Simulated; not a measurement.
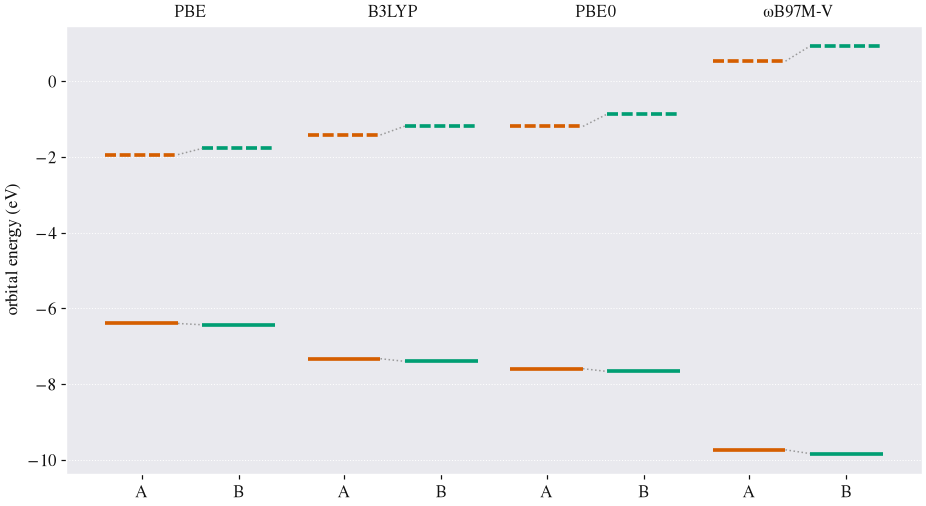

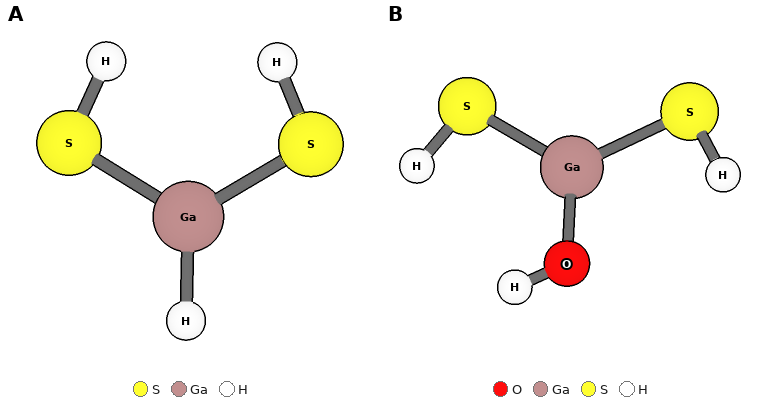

One change: A, GaH₃S₂ (SMILES [SH][GaH][SH]), becomes B, GaH₃S₂O (SMILES [OH][Ga]([SH])[SH]). H on Ga is replaced by OH. HOMO (solid) and LUMO (dashed) computed in def2-TZVPP at PBE0-D4/def2-TZVP geometries, both minima by their frequencies, gas phase. Empty levels above zero depend strongly on the basis.

Question: What does the change do to HOMO and LUMO?

Answer: PBE: the HOMO falls by 0.04 eV, the LUMO rises by 0.16 eV, and the separation goes from 4.46 to 4.66 eV. B3LYP: the HOMO falls by 0.07 eV, the LUMO rises by 0.23 eV, and the separation goes from 5.91 to 6.21 eV. PBE0: the HOMO falls by 0.07 eV, the LUMO rises by 0.33 eV, and the separation goes from 6.40 to 6.80 eV. ωB97M-V: the HOMO falls by 0.10 eV, the LUMO rises by 0.40 eV, and the separation goes from 10.27 to 10.76 eV.

Question: Do the functionals agree on the effect?

Answer: They agree on the direction for both levels; the HOMO shift lies between −0.10 and −0.04 eV and the LUMO shift between 0.16 and 0.40 eV, while the separations themselves differ by up to 6.1 eV between functionals.
